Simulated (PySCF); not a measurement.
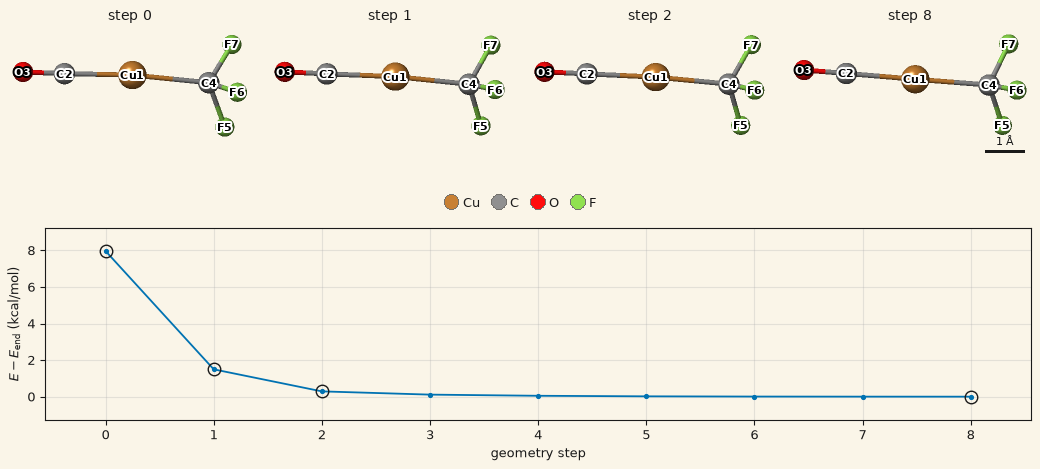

Frames of a relaxation of CuC2OF3, marked on the history of the run. Style: ball-and-stick. Shown at a tilt.

The start comes from GFN2-xTB. Its atoms were then displaced at random by about 0.03 Å.

Level of theory: PBE0-D3(BJ)/def2-SVP geometry optimisation, gas phase in PySCF. 

Describe the path.

The largest move after the best rigid fit is that of Cu1, 0.13 Å. Largest moves by element: Cu 0.13 Å, F 0.09 Å, C 0.08 Å, O 0.07 Å. Near-neighbour distances that change, for instance: Cu1–C4 2.053 → 1.971 Å, C4–F6 1.431 → 1.356 Å, C4–F5 1.422 → 1.357 Å, C4–F7 1.315 → 1.357 Å. Bond angles that change, for instance: F5–C4–F6 96.1° → 105.0°, C2–Cu1–C4 174.9° → 179.7°, Cu1–C4–F7 117.5° → 112.8°. Over 8 geometry steps the energy falls by 7.96 kcal/mol. The run took 94 s on 1 thread of Arm Neoverse N1, with other jobs on the host. From step 0 to 1: F5 moves most (0.12 Å), energy −6.47 kcal/mol. From step 1 to 2: F5 moves most (0.04 Å), energy −1.21 kcal/mol. From step 2 to 8: F7 moves most (0.07 Å), energy −0.29 kcal/mol.
